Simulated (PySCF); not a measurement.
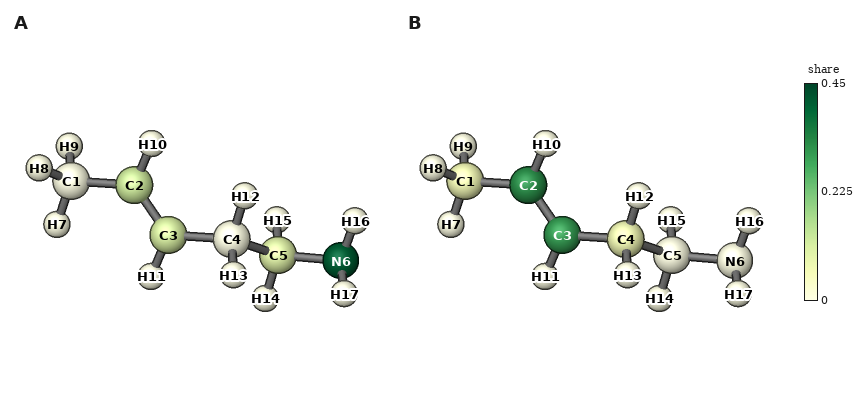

Each panel colours the atoms by their Löwdin share in one orbital (up to four of the largest shares; other atoms are shown as zero). The geometry was computed by an optimisation with GFN2-xTB. No frequency run is at hand to confirm it as a minimum. Computed with PBE0/def2-SVPD (PySCF 2.14.0).

> The panels show the HOMO, LUMO, in some order. Which is which?

A: HOMO, −6.60 eV; N6 0.41, C2 0.12, C3 0.11, C5 0.10
B: LUMO, 0.58 eV; C2 0.32, C3 0.30, C4 0.06, C1 0.06

Time and hardware: the TDDFT PBE0/def2-SVPD run behind this (17 atoms in its input) took 75 s on one thread (processor not recorded).
